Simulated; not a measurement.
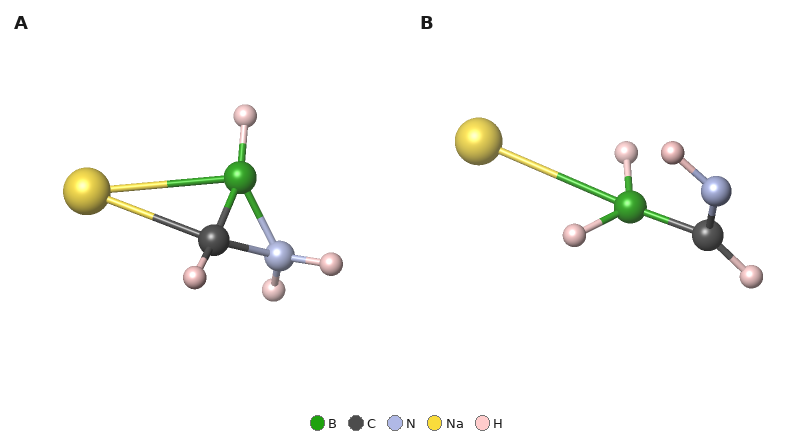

2 stationary structures of one formula. Charge +1, singlet. Geometries: PBE-D4/def2-SVP. Electronic energies: PBE-D4/def2-SVP, without zero-point energy. No frequency run is at hand to confirm each as a minimum. Each is one conformer, not always the lowest.

Question: Which structure is the most stable?

Answer: A is lowest (C1); B lies 51.7 kJ/mol above it (Cs).

Of two timed runs behind this (inputs of 8 atoms), the shorter needed 23 s of wall time and the longer 44 s, on 2 threads of Arm Neoverse V1. The hosts were shared, and the program was a development build.
